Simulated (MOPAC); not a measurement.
# C2H9FSi2 (SMILES C[SiH2]C[SiH2]F): PM7

What is the vertical ionisation energy of C2H9FSi2 at PM7? 

The calculation is run with MOPAC 23.2.5.

1 further run of the same task is left out (set aside as unsound or not needed).

### Step 1. The molecule

C2H9FSi2: 14 atoms, total charge 0, spin state singlet. SMILES: `C[SiH2]C[SiH2]F`. The shape was relaxed beforehand at PM7. This is one conformer, not always the lowest.

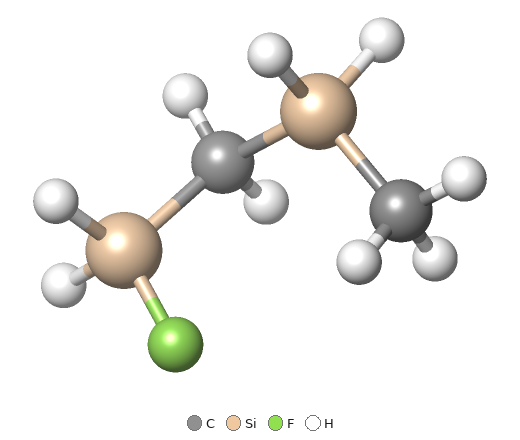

Viewed from a chosen angle; carbon grey, silicon light orange, fluorine green, hydrogen white.

### Step 2. The harmonic vibrations at PM7

input.mop

```
PM7 FORCE THERMO CHARGE=0 AUX(PRECISION=9) THREADS=1
frequencies of C2H9FSi2

C     -1.463462 1     1.313694 1     0.588597 1
Si    -0.037368 1     0.328096 1     1.246996 1
C      0.465499 1    -1.091327 1     0.120480 1
Si     1.128472 1    -0.697951 1    -1.573085 1
F      0.077075 1     0.168699 1    -2.367839 1
H     -1.846183 1     2.043809 1     1.325116 1
H     -2.313167 1     0.664793 1     0.304385 1
H     -1.191155 1     1.891361 1    -0.316385 1
H     -0.433139 1    -0.262859 1     2.520258 1
H      1.086345 1     1.218663 1     1.511489 1
H      1.215050 1    -1.727353 1     0.675185 1
H     -0.443554 1    -1.753751 1    -0.004939 1
H      2.400795 1     0.019802 1    -1.504786 1
H      1.351398 1    -1.951868 1    -2.291920 1
```

Run with:

```bash
$ mopac input.mop
```

input.out:

```text
MOPAC v23.2.5
PM7 CALCULATION RESULTS
[...]
           Empirical Formula: C2 H9 Si2 F  =    14 atoms
      MOLECULAR POINT GROUP   :   C1
[...]
 DIPOLE           X         Y         Z       TOTAL
 POINT-CHG.     3.074    -0.779    -0.527     3.215
 HYBRID        -1.677     0.579    -0.410     1.821
 SUM            1.397    -0.201    -0.938     1.694
          GRADIENT NORM =   0.09250
[...]
          ZERO POINT ENERGY      60.198 KCAL/MOL
[...]
 FREQUENCY            30.81         C  1 -- Si 2         +21.1% (999.0%)      0.1%
[...]
 FREQUENCY            74.50         C  1 -- H  7         +17.8% (589.0%)      0.3%
[...]
 FREQUENCY          2638.70         C  1 -- H  8         +66.4% ( 84.1%)     99.3%
[...]
 FREQUENCY          2643.84         C  1 -- H  6         +50.2% ( 73.1%)     97.8%
[...]
 FREQUENCY          2655.84         C  3 -- H 11         +53.2% ( 71.7%)     97.5%
[...]
 FREQUENCY          2744.00         C  1 -- H  6         +34.4% ( 56.2%)     96.5%
[...]
   TEMP. (K)   PARTITION FUNCTION   H.O.F.    ENTHALPY  HEAT CAPACITY ENTROPY
                                   KCAL/MOL   CAL/MOLE    CAL/K/MOL  CAL/K/MOL
 298.00  VIB.     0.2586D+03                  3409.5740    23.5283    22.4809
         ROT.     0.2544D+06                   888.2803     2.9808    27.7150
         INT.     0.6579D+08                  4297.8543    26.5091    50.1958
         TRA.     0.1089D+28                  1480.4672     4.9680    39.9524
         TOT.                     -119.632    5778.3215    31.4772    90.1483
 200.00  VIB.     0.3942D+02                  1525.2702    14.9258    14.9278
         ROT.     0.1399D+06                   596.1613     2.9808    26.5263
[...]
           FORCE CONSTANT IN CARTESIAN COORDINATES (Millidynes/A)
    ATOM   CHEMICAL       X               Y               Z
   NUMBER   SYMBOL  FORCE CONSTANT  FORCE CONSTANT  FORCE CONSTANT
      1       C        5.118963        5.813587        5.740622
      2      Si        4.730420        4.697912        5.157291
      3       C        5.264126        4.676376        4.885351
      4      Si        6.836182        4.826475        4.884437
      5       F        5.424231        0.421075        0.463463
      6       H        1.104667        3.409405        0.616181
      7       H        1.079100        1.718545        2.336077
      8       H        1.106839        0.958293        3.084771
      9       H        0.589373        0.864644        2.210785
     10       H        0.610698        1.108488        1.945410
[...]
 * JOB ENDED NORMALLY *
[...]
```

It took 0.7 s on 1 thread of Intel Xeon Platinum 8259CL at 2.50GHz (Skylake/Cascade Lake), shared host.

### Step 3. The doublet cation: the energy at PM7

c2h9fsi2.mop

```
PM7 DOUBLET 1SCF DISP CHARGE=1 AUX(PRECISION=9) THREADS=1
energy of C2H9FSi2

C     -1.463462 1     1.313694 1     0.588597 1
Si    -0.037368 1     0.328096 1     1.246996 1
C      0.465499 1    -1.091327 1     0.120480 1
Si     1.128472 1    -0.697951 1    -1.573085 1
F      0.077075 1     0.168699 1    -2.367839 1
H     -1.846183 1     2.043809 1     1.325116 1
H     -2.313167 1     0.664793 1     0.304385 1
H     -1.191155 1     1.891361 1    -0.316385 1
H     -0.433139 1    -0.262859 1     2.520258 1
H      1.086345 1     1.218663 1     1.511489 1
H      1.215050 1    -1.727353 1     0.675185 1
H     -0.443554 1    -1.753751 1    -0.004939 1
H      2.400795 1     0.019802 1    -1.504786 1
H      1.351398 1    -1.951868 1    -2.291920 1
```

Run with:

```bash
$ mopac c2h9fsi2.mop
```

c2h9fsi2.out, cut to the lines that bear on the results:

```text
MOPAC v23.2.5
PM7 CALCULATION RESULTS
[...]
           Empirical Formula: C2 H9 Si2 F  =    14 atoms
      MOLECULAR POINT GROUP   :   C1
[...]
     SCF FIELD WAS ACHIEVED
[...]
                              SUM =        129.58844 KCAL/MOL = FINAL HEAT OF FORMATION
          TOTAL ENERGY            =      -1027.41555 EV
          ELECTRONIC ENERGY       =      -3273.09987 EV
          CORE-CORE REPULSION     =       2245.68432 EV
          COSMO AREA              =        151.21 SQUARE ANGSTROMS
          COSMO VOLUME            =        152.84 CUBIC ANGSTROMS
          IONIZATION POTENTIAL    =         16.711706 EV
          ALPHA SOMO LUMO (EV)    =        -16.714 -4.516
          BETA  SOMO LUMO (EV)    =        -16.712-10.288
          NO. OF ALPHA ELECTRONS  =         16
          NO. OF BETA  ELECTRONS  =         15
          MOLECULAR WEIGHT        =        108.2625         POINT GROUP:  C1
[...]
                             CARTESIAN COORDINATES
   1    C       -1.463462000     1.313694000     0.588597000
[...]
              NET ATOMIC CHARGES AND DIPOLE CONTRIBUTIONS
  ATOM NO.   TYPE          CHARGE      No. of ELECS.   s-Pop       p-Pop       d-Pop
    1          C          -0.585107        4.5851     1.05317     3.53194
    2         Si           0.256849        3.7432     0.89668     2.66419     0.18229
    3          C          -0.398500        4.3985     1.12971     3.26879
    4         Si           0.404932        3.5951     0.90430     2.47063     0.22014
    5          F          -0.290781        7.2908     1.92348     5.36730
    6          H           0.221006        0.7790     0.77899
    7          H           0.198093        0.8019     0.80191
    8          H           0.207477        0.7925     0.79252
    9          H           0.140579        0.8594     0.85942
   10          H           0.108328        0.8917     0.89167
   11          H           0.224544        0.7755     0.77546
   12          H           0.224868        0.7751     0.77513
[...]
 DIPOLE           X         Y         Z       TOTAL
 POINT-CHG.     2.664    -2.666     3.747     5.314
 HYBRID        -1.485    -0.307    -0.550     1.613
 SUM            1.178    -2.972     3.198     4.522
[...]
                    (S**2)  =    0.757071
[...]
 * JOB ENDED NORMALLY *
[...]
```

It took 0.2 s on 1 thread of Intel Xeon Platinum 8259CL at 2.50GHz (Skylake/Cascade Lake), shared host.

### Step 4. Outcome

At PM7:

```
                                          quantity            value
                     run 2, PM7: heat of formation  -119.6 kcal/mol
            run 2, PM7: lowest harmonic wavenumber          31 cm⁻¹
           run 2, PM7: highest harmonic wavenumber        2744 cm⁻¹
                     run 2, PM7: zero-point energy     251.9 kJ/mol
                      doublet cation: total energy     -37.75683 Eh
        doublet cation: HOMO energy (over α and β)        -16.71 eV
                 doublet cation: dispersion energy     -2.32 kJ/mol
                 doublet cation: heat of formation   129.6 kcal/mol
                              doublet cation: ⟨S²⟩            0.757
vertical ionisation energy (to the doublet cation)        10.807 eV
```

The vertical ionisation energy comes to 10.81 eV (249 kcal/mol). All 36 modes (run 2, PM7) are real, so the shape is a minimum at this level.
